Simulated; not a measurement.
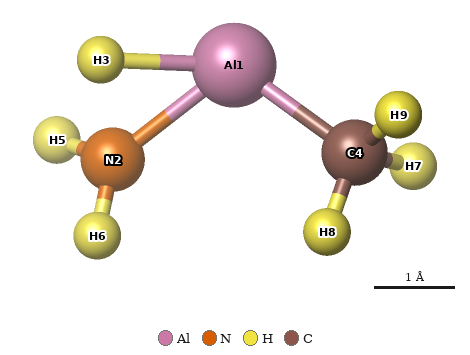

**Figure 1.** The structure as given in the input (ball-and-stick view, seen at a tilt; atoms are numbered from 1 in the order of the input). Sticks mark near contacts.

**CH$_{6}$AlN: molecular dynamics (part 1 of 3)**

The run: molecular dynamics of CH$_{6}$AlN. Method and program: UKS PBE/def2-SVPD.

It belongs to a series of runs on one base structure; here: dynamics from the highest image of the converged band. Figures and captions count atoms from 1; the log counts them from 0 in places.

Log:
```
Engine: dft, aarch64-unknown-linux-gnu
Functional definition: PBE
  parameter kappa = 0.804
  parameter beta = 0.06672455060314922
  exchange = pbe_x(kappa = kappa, mu = beta*pi^2/3)
  correlation = pbe_c(beta = beta)
957 factors; their error is unknown
mean field evaluation 1: about -9192.0366 eV, gradient 6.0e1 eV
mean field evaluation 2: about -9114.8404 eV, gradient 1.1e2 eV
mean field evaluation 4: about -9204.7335 eV, gradient 2.6e1 eV
mean field evaluation 8: about -9209.0833 eV, gradient 3.7e-1 eV
mean field evaluation 16: about -9209.0276 eV, gradient 1.1e-4 eV
mean field -9209.02757377 eV, -338.4255212328 hartree, gradient 2.3e-5 eV, S^2 0.000000; 1 other end points of the search recorded, 0 dependent functions left out
the calculation of the forces begins
reference -9209.02762928 eV, -338.4255232729 hartree; 16, 16 occupied and 96, 96 virtual orbitals, 957 factors
md step     0: t =     0.00 fs  T =   100.0 K  F+E_penalty+E_count = -9209.02757377 eV  E_kin = 0.090482 eV  conserved = -9208.93709177 eV  (45 SCF iters)
these checks for a lower state are left out or cut short: starts, cluster_reference, orbital_swaps, neighbouring_geometries, increment
957 factors; their error is unknown
mean field -9209.02541111 eV, -338.4254417566 hartree, gradient 1.5e-5 eV, S^2 0.000000; 0 other end points of the search recorded, 0 dependent functions left out
the calculation of the forces begins
reference -9209.02546665 eV, -338.4254437977 hartree; 16, 16 occupied and 96, 96 virtual orbitals, 957 factors
md step     1: t =     0.50 fs  T =    97.7 K  F+E_penalty+E_count = -9209.02541111 eV  E_kin = 0.088357 eV  conserved = -9208.93705382 eV  (36 SCF iters)
[... from here on the SCF iterations and repeated set-up lines of each step are left out, up to the last step ...]
md step     2: t =     1.00 fs  T =    91.2 K  F+E_penalty+E_count = -9209.01942001 eV  E_kin = 0.082476 eV  conserved = -9208.93694408 eV  (35 SCF iters)
md step     3: t =     1.50 fs  T =    82.4 K  F+E_penalty+E_count = -9209.01132810 eV  E_kin = 0.074530 eV  conserved = -9208.93679822 eV  (36 SCF iters)
md step     4: t =     2.00 fs  T =    73.8 K  F+E_penalty+E_count = -9209.00342023 eV  E_kin = 0.066754 eV  conserved = -9208.93666627 eV  (37 SCF iters)
md step     5: t =     2.50 fs  T =    67.6 K  F+E_penalty+E_count = -9208.99776054 eV  E_kin = 0.061168 eV  conserved = -9208.93659299 eV  (37 SCF iters)
md step     6: t =     3.00 fs  T =    65.1 K  F+E_penalty+E_count = -9208.99550050 eV  E_kin = 0.058902 eV  conserved = -9208.93659846 eV  (37 SCF iters)
md step     7: t =     3.50 fs  T =    66.2 K  F+E_penalty+E_count = -9208.99656560 eV  E_kin = 0.059895 eV  conserved = -9208.93667076 eV  (37 SCF iters)
md step     8: t =     4.00 fs  T =    69.7 K  F+E_penalty+E_count = -9208.99983666 eV  E_kin = 0.063063 eV  conserved = -9208.93677364 eV  (38 SCF iters)
md step     9: t =     4.50 fs  T =    73.9 K  F+E_penalty+E_count = -9209.00370716 eV  E_kin = 0.066843 eV  conserved = -9208.93686446 eV  (37 SCF iters)
md step    10: t =     5.00 fs  T =    77.2 K  F+E_penalty+E_count = -9209.00674937 eV  E_kin = 0.069839 eV  conserved = -9208.93691031 eV  (37 SCF iters)
md step    11: t =     5.50 fs  T =    78.8 K  F+E_penalty+E_count = -9209.00823966 eV  E_kin = 0.071344 eV  conserved = -9208.93689577 eV  (36 SCF iters)
md step    12: t =     6.00 fs  T =    79.1 K  F+E_penalty+E_count = -9209.00841153 eV  E_kin = 0.071588 eV  conserved = -9208.93682344 eV  (36 SCF iters)
md step    13: t =     6.50 fs  T =    79.3 K  F+E_penalty+E_count = -9209.00841864 eV  E_kin = 0.071708 eV  conserved = -9208.93671105 eV  (36 SCF iters)
md step    14: t =     7.00 fs  T =    81.2 K  F+E_penalty+E_count = -9209.01005122 eV  E_kin = 0.073464 eV  conserved = -9208.93658731 eV  (36 SCF iters)
md step    15: t =     7.50 fs  T =    87.1 K  F+E_penalty+E_count = -9209.01527581 eV  E_kin = 0.078790 eV  conserved = -9208.93648608 eV  (37 SCF iters)
md step    16: t =     8.00 fs  T =    98.7 K  F+E_penalty+E_count = -9209.02570021 eV  E_kin = 0.089263 eV  conserved = -9208.93643710 eV  (37 SCF iters)
md step    17: t =     8.50 fs  T =   116.8 K  F+E_penalty+E_count = -9209.04211261 eV  E_kin = 0.105658 eV  conserved = -9208.93645486 eV  (37 SCF iters)
md step    18: t =     9.00 fs  T =   141.2 K  F+E_penalty+E_count = -9209.06426787 eV  E_kin = 0.127738 eV  conserved = -9208.93652994 eV  (36 SCF iters)
md step    19: t =     9.50 fs  T =   170.7 K  F+E_penalty+E_count = -9209.09104802 eV  E_kin = 0.154419 eV  conserved = -9208.93662863 eV  (38 SCF iters)
md step    20: t =    10.00 fs  T =   203.7 K  F+E_penalty+E_count = -9209.12099343 eV  E_kin = 0.184289 eV  conserved = -9208.93670413 eV  (37 SCF iters)
md step    21: t =    10.50 fs  T =   239.1 K  F+E_penalty+E_count = -9209.15302930 eV  E_kin = 0.216313 eV  conserved = -9208.93671605 eV  (37 SCF iters)
md step    22: t =    11.00 fs  T =   276.8 K  F+E_penalty+E_count = -9209.18708816 eV  E_kin = 0.250439 eV  conserved = -9208.93664924 eV  (37 SCF iters)
md step    23: t =    11.50 fs  T =   318.1 K  F+E_penalty+E_count = -9209.22433624 eV  E_kin = 0.287813 eV  conserved = -9208.93652371 eV  (37 SCF iters)
md step    24: t =    12.00 fs  T =   365.2 K  F+E_penalty+E_count = -9209.26686907 eV  E_kin = 0.330483 eV  conserved = -9208.93638589 eV  (48 SCF iters)
md step    25: t =    12.50 fs  T =   420.8 K  F+E_penalty+E_count = -9209.31700562 eV  E_kin = 0.380719 eV  conserved = -9208.93628631 eV  (37 SCF iters)
md step    26: t =    13.00 fs  T =   486.6 K  F+E_penalty+E_count = -9209.37652015 eV  E_kin = 0.440264 eV  conserved = -9208.93625567 eV  (37 SCF iters)
md step    27: t =    13.50 fs  T =   563.5 K  F+E_penalty+E_count = -9209.44616998 eV  E_kin = 0.509876 eV  conserved = -9208.93629444 eV  (36 SCF iters)
md step    28: t =    14.00 fs  T =   651.3 K  F+E_penalty+E_count = -9209.52567840 eV  E_kin = 0.589298 eV  conserved = -9208.93638077 eV  (36 SCF iters)
md step    29: t =    14.50 fs  T =   748.8 K  F+E_penalty+E_count = -9209.61406146 eV  E_kin = 0.677574 eV  conserved = -9208.93648794 eV  (36 SCF iters)
md step    30: t =    15.00 fs  T =   854.8 K  F+E_penalty+E_count = -9209.71004188 eV  E_kin = 0.773444 eV  conserved = -9208.93659776 eV  (35 SCF iters)
md step    31: t =    15.50 fs  T =   967.7 K  F+E_penalty+E_count = -9209.81233998 eV  E_kin = 0.875636 eV  conserved = -9208.93670435 eV  (33 SCF iters)
md step    32: t =    16.00 fs  T =  1086.4 K  F+E_penalty+E_count = -9209.91977632 eV  E_kin = 0.982966 eV  conserved = -9208.93680982 eV  (34 SCF iters)
md step    33: t =    16.50 fs  T =  1209.4 K  F+E_penalty+E_count = -9210.03123988 eV  E_kin = 1.094321 eV  conserved = -9208.93691861 eV  (34 SCF iters)
md step    34: t =    17.00 fs  T =  1335.7 K  F+E_penalty+E_count = -9210.14560784 eV  E_kin = 1.208574 eV  conserved = -9208.93703402 eV  (33 SCF iters)
md step    35: t =    17.50 fs  T =  1463.8 K  F+E_penalty+E_count = -9210.26166994 eV  E_kin = 1.324511 eV  conserved = -9208.93715879 eV  (34 SCF iters)
md step    36: t =    18.00 fs  T =  1592.3 K  F+E_penalty+E_count = -9210.37806420 eV  E_kin = 1.440769 eV  conserved = -9208.93729536 eV  (33 SCF iters)
md step    37: t =    18.50 fs  T =  1719.4 K  F+E_penalty+E_count = -9210.49321897 eV  E_kin = 1.555773 eV  conserved = -9208.93744588 eV  (33 SCF iters)
md step    38: t =    19.00 fs  T =  1843.1 K  F+E_penalty+E_count = -9210.60530847 eV  E_kin = 1.667699 eV  conserved = -9208.93760938 eV  (33 SCF iters)
md step    39: t =    19.50 fs  T =  1961.2 K  F+E_penalty+E_count = -9210.71226590 eV  E_kin = 1.774488 eV  conserved = -9208.93777772 eV  (32 SCF iters)
md step    40: t =    20.00 fs  T =  2071.1 K  F+E_penalty+E_count = -9210.81190951 eV  E_kin = 1.873974 eV  conserved = -9208.93793543 eV  (31 SCF iters)
md step    41: t =    20.50 fs  T =  2170.7 K  F+E_penalty+E_count = -9210.90217667 eV  E_kin = 1.964111 eV  conserved = -9208.93806609 eV  (31 SCF iters)
md step    42: t =    21.00 fs  T =  2258.1 K  F+E_penalty+E_count = -9210.98136603 eV  E_kin = 2.043202 eV  conserved = -9208.93816381 eV  (32 SCF iters)
md step    43: t =    21.50 fs  T =  2332.0 K  F+E_penalty+E_count = -9211.04823909 eV  E_kin = 2.110004 eV  conserved = -9208.93823528 eV  (32 SCF iters)
md step    44: t =    22.00 fs  T =  2391.2 K  F+E_penalty+E_count = -9211.10193804 eV  E_kin = 2.163646 eV  conserved = -9208.93829214 eV  (31 SCF iters)
md step    45: t =    22.50 fs  T =  2435.3 K  F+E_penalty+E_count = -9211.14183595 eV  E_kin = 2.203498 eV  conserved = -9208.93833787 eV  (30 SCF iters)
md step    46: t =    23.00 fs  T =  2463.6 K  F+E_penalty+E_count = -9211.16750547 eV  E_kin = 2.229144 eV  conserved = -9208.93836133 eV  (30 SCF iters)
md step    47: t =    23.50 fs  T =  2476.2 K  F+E_penalty+E_count = -9211.17889114 eV  E_kin = 2.240547 eV  conserved = -9208.93834394 eV  (30 SCF iters)
md step    48: t =    24.00 fs  T =  2473.8 K  F+E_penalty+E_count = -9211.17657913 eV  E_kin = 2.238305 eV  conserved = -9208.93827408 eV  (30 SCF iters)
md step    49: t =    24.50 fs  T =  2457.7 K  F+E_penalty+E_count = -9211.16194795 eV  E_kin = 2.223789 eV  conserved = -9208.93815914 eV  (30 SCF iters)
md step    50: t =    25.00 fs  T =  2430.3 K  F+E_penalty+E_count = -9211.13704416 eV  E_kin = 2.199023 eV  conserved = -9208.93802155 eV  (30 SCF iters)
md step    51: t =    25.50 fs  T =  2394.2 K  F+E_penalty+E_count = -9211.10422332 eV  E_kin = 2.166334 eV  conserved = -9208.93788918 eV  (30 SCF iters)
md step    52: t =    26.00 fs  T =  2351.8 K  F+E_penalty+E_count = -9211.06570179 eV  E_kin = 2.127916 eV  conserved = -9208.93778613 eV  (30 SCF iters)
md step    53: t =    26.50 fs  T =  2304.8 K  F+E_penalty+E_count = -9211.02317193 eV  E_kin = 2.085447 eV  conserved = -9208.93772520 eV  (30 SCF iters)
md step    54: t =    27.00 fs  T =  2254.5 K  F+E_penalty+E_count = -9210.97759796 eV  E_kin = 2.039893 eV  conserved = -9208.93770500 eV  (31 SCF iters)
md step    55: t =    27.50 fs  T =  2201.0 K  F+E_penalty+E_count = -9210.92924152 eV  E_kin = 1.991532 eV  conserved = -9208.93770991 eV  (31 SCF iters)
md step    56: t =    28.00 fs  T =  2144.3 K  F+E_penalty+E_count = -9210.87791477 eV  E_kin = 1.940202 eV  conserved = -9208.93771315 eV  (30 SCF iters)
md step    57: t =    28.50 fs  T =  2084.1 K  F+E_penalty+E_count = -9210.82340650 eV  E_kin = 1.885722 eV  conserved = -9208.93768481 eV  (30 SCF iters)
md step    58: t =    29.00 fs  T =  2020.7 K  F+E_penalty+E_count = -9210.76596181 eV  E_kin = 1.828361 eV  conserved = -9208.93760117 eV  (30 SCF iters)
md step    59: t =    29.50 fs  T =  1955.3 K  F+E_penalty+E_count = -9210.70665508 eV  E_kin = 1.769197 eV  conserved = -9208.93745783 eV  (30 SCF iters)
md step    60: t =    30.00 fs  T =  1890.1 K  F+E_penalty+E_count = -9210.64746256 eV  E_kin = 1.710184 eV  conserved = -9208.93727827 eV  (30 SCF iters)
md step    61: t =    30.50 fs  T =  1827.8 K  F+E_penalty+E_count = -9210.59090962 eV  E_kin = 1.653799 eV  conserved = -9208.93711012 eV  (30 SCF iters)
md step    62: t =    31.00 fs  T =  1770.9 K  F+E_penalty+E_count = -9210.53935198 eV  E_kin = 1.602344 eV  conserved = -9208.93700777 eV  (30 SCF iters)
md step    63: t =    31.50 fs  T =  1721.0 K  F+E_penalty+E_count = -9210.49416974 eV  E_kin = 1.557166 eV  conserved = -9208.93700364 eV  (30 SCF iters)
md step    64: t =    32.00 fs  T =  1677.9 K  F+E_penalty+E_count = -9210.45529501 eV  E_kin = 1.518207 eV  conserved = -9208.93708772 eV  (30 SCF iters)
md step    65: t =    32.50 fs  T =  1640.3 K  F+E_penalty+E_count = -9210.42136604 eV  E_kin = 1.484153 eV  conserved = -9208.93721255 eV  (30 SCF iters)
md step    66: t =    33.00 fs  T =  1606.0 K  F+E_penalty+E_count = -9210.39044111 eV  E_kin = 1.453122 eV  conserved = -9208.93731874 eV  (31 SCF iters)
md step    67: t =    33.50 fs  T =  1573.3 K  F+E_penalty+E_count = -9210.36088899 eV  E_kin = 1.423523 eV  conserved = -9208.93736587 eV  (31 SCF iters)
md step    68: t =    34.00 fs  T =  1541.4 K  F+E_penalty+E_count = -9210.33200116 eV  E_kin = 1.394653 eV  conserved = -9208.93734779 eV  (30 SCF iters)
md step    69: t =    34.50 fs  T =  1510.6 K  F+E_penalty+E_count = -9210.30408798 eV  E_kin = 1.366800 eV  conserved = -9208.93728750 eV  (31 SCF iters)
md step    70: t =    35.00 fs  T =  1482.0 K  F+E_penalty+E_count = -9210.27812002 eV  E_kin = 1.340898 eV  conserved = -9208.93722192 eV  (30 SCF iters)
md step    71: t =    35.50 fs  T =  1456.6 K  F+E_penalty+E_count = -9210.25514531 eV  E_kin = 1.317959 eV  conserved = -9208.93718591 eV  (29 SCF iters)
md step    72: t =    36.00 fs  T =  1435.1 K  F+E_penalty+E_count = -9210.23573129 eV  E_kin = 1.298530 eV  conserved = -9208.93720081 eV  (31 SCF iters)
md step    73: t =    36.50 fs  T =  1417.2 K  F+E_penalty+E_count = -9210.21960875 eV  E_kin = 1.282338 eV  conserved = -9208.93727098 eV  (31 SCF iters)
md step    74: t =    37.00 fs  T =  1401.6 K  F+E_penalty+E_count = -9210.20559159 eV  E_kin = 1.268209 eV  conserved = -9208.93738254 eV  (31 SCF iters)
md step    75: t =    37.50 fs  T =  1386.2 K  F+E_penalty+E_count = -9210.19178968 eV  E_kin = 1.254285 eV  conserved = -9208.93750494 eV  (32 SCF iters)
md step    76: t =    38.00 fs  T =  1368.8 K  F+E_penalty+E_count = -9210.17608924 eV  E_kin = 1.238494 eV  conserved = -9208.93759560 eV  (31 SCF iters)
md step    77: t =    38.50 fs  T =  1347.5 K  F+E_penalty+E_count = -9210.15682488 eV  E_kin = 1.219217 eV  conserved = -9208.93760803 eV  (32 SCF iters)
md step    78: t =    39.00 fs  T =  1321.8 K  F+E_penalty+E_count = -9210.13349956 eV  E_kin = 1.195991 eV  conserved = -9208.93750812 eV  (31 SCF iters)
md step    79: t =    39.50 fs  T =  1293.1 K  F+E_penalty+E_count = -9210.10731446 eV  E_kin = 1.170025 eV  conserved = -9208.93728972 eV  (31 SCF iters)
md step    80: t =    40.00 fs  T =  1264.6 K  F+E_penalty+E_count = -9210.08125752 eV  E_kin = 1.144270 eV  conserved = -9208.93698754 eV  (31 SCF iters)
md step    81: t =    40.50 fs  T =  1241.0 K  F+E_penalty+E_count = -9210.05958295 eV  E_kin = 1.122910 eV  conserved = -9208.93667254 eV  (31 SCF iters)
md step    82: t =    41.00 fs  T =  1227.1 K  F+E_penalty+E_count = -9210.04675566 eV  E_kin = 1.110326 eV  conserved = -9208.93642990 eV  (32 SCF iters)
md step    83: t =    41.50 fs  T =  1226.6 K  F+E_penalty+E_count = -9210.04618666 eV  E_kin = 1.109855 eV  conserved = -9208.93633152 eV  (31 SCF iters)
md step    84: t =    42.00 fs  T =  1240.9 K  F+E_penalty+E_count = -9210.05918306 eV  E_kin = 1.122772 eV  conserved = -9208.93641143 eV  (31 SCF iters)
md step    85: t =    42.50 fs  T =  1268.6 K  F+E_penalty+E_count = -9210.08446742 eV  E_kin = 1.147812 eV  conserved = -9208.93665540 eV  (31 SCF iters)
md step    86: t =    43.00 fs  T =  1305.7 K  F+E_penalty+E_count = -9210.11840261 eV  E_kin = 1.181394 eV  conserved = -9208.93700893 eV  (31 SCF iters)
md step    87: t =    43.50 fs  T =  1346.6 K  F+E_penalty+E_count = -9210.15580389 eV  E_kin = 1.218408 eV  conserved = -9208.93739597 eV  (31 SCF iters)
md step    88: t =    44.00 fs  T =  1385.2 K  F+E_penalty+E_count = -9210.19105571 eV  E_kin = 1.253314 eV  conserved = -9208.93774186 eV  (30 SCF iters)
md step    89: t =    44.50 fs  T =  1416.0 K  F+E_penalty+E_count = -9210.21919440 eV  E_kin = 1.281201 eV  conserved = -9208.93799364 eV  (31 SCF iters)
md step    90: t =    45.00 fs  T =  1435.1 K  F+E_penalty+E_count = -9210.23666895 eV  E_kin = 1.298539 eV  conserved = -9208.93812964 eV  (30 SCF iters)
md step    91: t =    45.50 fs  T =  1440.6 K  F+E_penalty+E_count = -9210.24163149 eV  E_kin = 1.303472 eV  conserved = -9208.93815968 eV  (30 SCF iters)
md step    92: t =    46.00 fs  T =  1432.0 K  F+E_penalty+E_count = -9210.23377727 eV  E_kin = 1.295665 eV  conserved = -9208.93811218 eV  (30 SCF iters)
md step    93: t =    46.50 fs  T =  1410.1 K  F+E_penalty+E_count = -9210.21391499 eV  E_kin = 1.275895 eV  conserved = -9208.93801959 eV  (30 SCF iters)
md step    94: t =    47.00 fs  T =  1376.6 K  F+E_penalty+E_count = -9210.18348221 eV  E_kin = 1.245575 eV  conserved = -9208.93790723 eV  (30 SCF iters)
md step    95: t =    47.50 fs  T =  1333.3 K  F+E_penalty+E_count = -9210.14417914 eV  E_kin = 1.206393 eV  conserved = -9208.93778654 eV  (31 SCF iters)
md step    96: t =    48.00 fs  T =  1282.2 K  F+E_penalty+E_count = -9210.09781465 eV  E_kin = 1.160160 eV  conserved = -9208.93765515 eV  (45 SCF iters)
md step    97: t =    48.50 fs  T =  1225.5 K  F+E_penalty+E_count = -9210.04634773 eV  E_kin = 1.108841 eV  conserved = -9208.93750632 eV  (31 SCF iters)
md step    98: t =    49.00 fs  T =  1165.6 K  F+E_penalty+E_count = -9209.99199488 eV  E_kin = 1.054656 eV  conserved = -9208.93733863 eV  (31 SCF iters)
md step    99: t =    49.50 fs  T =  1105.3 K  F+E_penalty+E_count = -9209.93724616 eV  E_kin = 1.000082 eV  conserved = -9208.93716389 eV  (31 SCF iters)
md step   100: t =    50.00 fs  T =  1047.4 K  F+E_penalty+E_count = -9209.88468753 eV  E_kin = 0.947684 eV  conserved = -9208.93700396 eV  (32 SCF iters)
md step   101: t =    50.50 fs  T =   994.4 K  F+E_penalty+E_count = -9209.83667050 eV  E_kin = 0.899790 eV  conserved = -9208.93688034 eV  (31 SCF iters)
md step   102: t =    51.00 fs  T =   948.5 K  F+E_penalty+E_count = -9209.79498811 eV  E_kin = 0.858186 eV  conserved = -9208.93680240 eV  (31 SCF iters)
md step   103: t =    51.50 fs  T =   910.6 K  F+E_penalty+E_count = -9209.76073282 eV  E_kin = 0.823969 eV  conserved = -9208.93676355 eV  (32 SCF iters)
md step   104: t =    52.00 fs  T =   881.6 K  F+E_penalty+E_count = -9209.73439746 eV  E_kin = 0.797650 eV  conserved = -9208.93674755 eV  (31 SCF iters)
md step   105: t =    52.50 fs  T =   861.4 K  F+E_penalty+E_count = -9209.71612747 eV  E_kin = 0.779388 eV  conserved = -9208.93673967 eV  (31 SCF iters)
md step   106: t =    53.00 fs  T =   850.1 K  F+E_penalty+E_count = -9209.70595798 eV  E_kin = 0.769224 eV  conserved = -9208.93673406 eV  (30 SCF iters)
md step   107: t =    53.50 fs  T =   847.9 K  F+E_penalty+E_count = -9209.70392078 eV  E_kin = 0.767187 eV  conserved = -9208.93673367 eV  (30 SCF iters)
md step   108: t =    54.00 fs  T =   854.6 K  F+E_penalty+E_count = -9209.71001257 eV  E_kin = 0.773267 eV  conserved = -9208.93674557 eV  (32 SCF iters)
md step   109: t =    54.50 fs  T =   870.1 K  F+E_penalty+E_count = -9209.72408722 eV  E_kin = 0.787310 eV  conserved = -9208.93677747 eV  (31 SCF iters)
md step   110: t =    55.00 fs  T =   894.0 K  F+E_penalty+E_count = -9209.74572938 eV  E_kin = 0.808893 eV  conserved = -9208.93683614 eV  (32 SCF iters)
md step   111: t =    55.50 fs  T =   925.3 K  F+E_penalty+E_count = -9209.77413064 eV  E_kin = 0.837201 eV  conserved = -9208.93692949 eV  (30 SCF iters)
md step   112: t =    56.00 fs  T =   962.5 K  F+E_penalty+E_count = -9209.80795743 eV  E_kin = 0.870892 eV  conserved = -9208.93706540 eV  (32 SCF iters)
md step   113: t =    56.50 fs  T =  1003.5 K  F+E_penalty+E_count = -9209.84522757 eV  E_kin = 0.907980 eV  conserved = -9208.93724796 eV  (31 SCF iters)
md step   114: t =    57.00 fs  T =  1045.3 K  F+E_penalty+E_count = -9209.88326163 eV  E_kin = 0.945793 eV  conserved = -9208.93746892 eV  (31 SCF iters)
md step   115: t =    57.50 fs  T =  1084.3 K  F+E_penalty+E_count = -9209.91882398 eV  E_kin = 0.981122 eV  conserved = -9208.93770153 eV  (31 SCF iters)
```

Cost: the PBE/def2-SVPD dynamics run behind this (9 atoms in its input) needed 7.2 min of wall time on 4 threads of Arm Neoverse N1, with a peak memory of 0.17 GiB. Launch command: `dft run input.yaml --threads 4 --pin off --max-ram 5120MiB --backend cpu --events-out ev --progress --plain --runs-dir out`. The host was shared, so the time is rough. The program was a development build.
